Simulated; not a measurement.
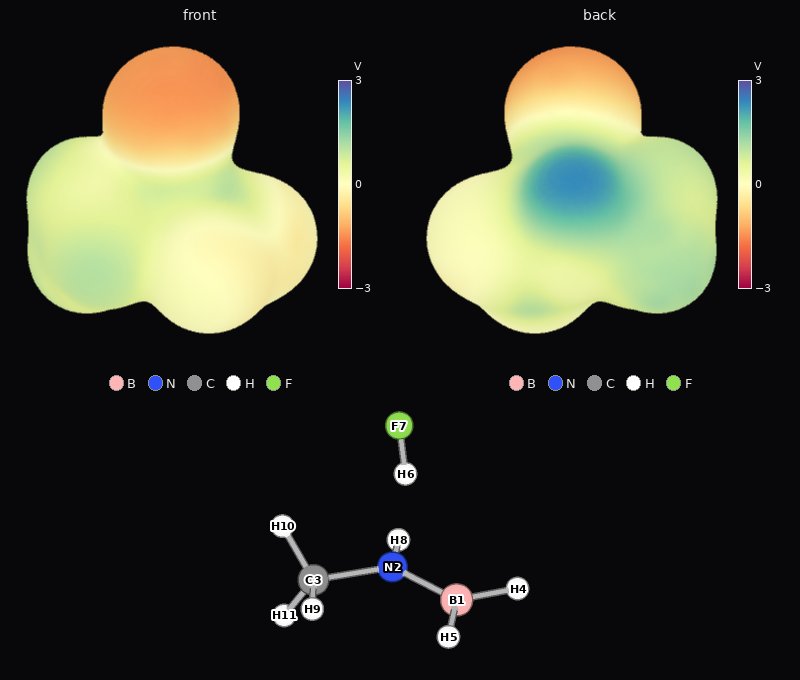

Figure 1: CH6BN···HF. The molecular electrostatic potential painted on the density surface at 0.002 e/bohr³, seen from the front and from behind; the colour scale runs from red (negative) to blue (positive). The bare structure is drawn below in the same view.

The reactant side of a reaction path; geometry: PBE0-D4/def2-TZVP.

The calculation used an electronic-structure code, RKS PBE0-D4/def2-TZVPP.

```json
{"atom": "B", "x (Å)": "-0.8440", "y (Å)": "1.1763", "z (Å)": "-0.2680"}
{"atom": "N", "x (Å)": "-0.3869", "y (Å)": "0.0302", "z (Å)": "0.3819"}
{"atom": "C", "x (Å)": "-0.0681", "y (Å)": "-1.2446", "z (Å)": "-0.2396"}
{"atom": "H", "x (Å)": "-1.1692", "y (Å)": "2.1148", "z (Å)": "0.3957"}
{"atom": "H", "x (Å)": "-0.8647", "y (Å)": "1.1871", "z (Å)": "-1.4633"}
{"atom": "H", "x (Å)": "1.4064", "y (Å)": "0.6890", "z (Å)": "0.4602"}
{"atom": "F", "x (Å)": "2.3308", "y (Å)": "0.7838", "z (Å)": "0.5742"}
{"atom": "H", "x (Å)": "-0.4474", "y (Å)": "-0.0149", "z (Å)": "1.3897"}
{"atom": "H", "x (Å)": "-0.0185", "y (Å)": "-1.1064", "z (Å)": "-1.3189"}
{"atom": "H", "x (Å)": "0.8961", "y (Å)": "-1.6232", "z (Å)": "0.1072"}
{"atom": "H", "x (Å)": "-0.8346", "y (Å)": "-1.9920", "z (Å)": "-0.0191"}
```

**Describe the electrostatic potential map.**

The most negative region (about −1.4 V) lies over F7, the most positive (about +2.3 V) over H8.

The PBE0-D4/def2-TZVPP run behind this (11 atoms in its input) took 3.4 s of wall time on 4 threads of Intel Xeon at 2.5 GHz. The command was `dft run in.yaml --threads 4 --pin off --events-out ev --progress --plain --max-ram 9574MiB`. The host was shared, so the time is rough. The program was a development build.
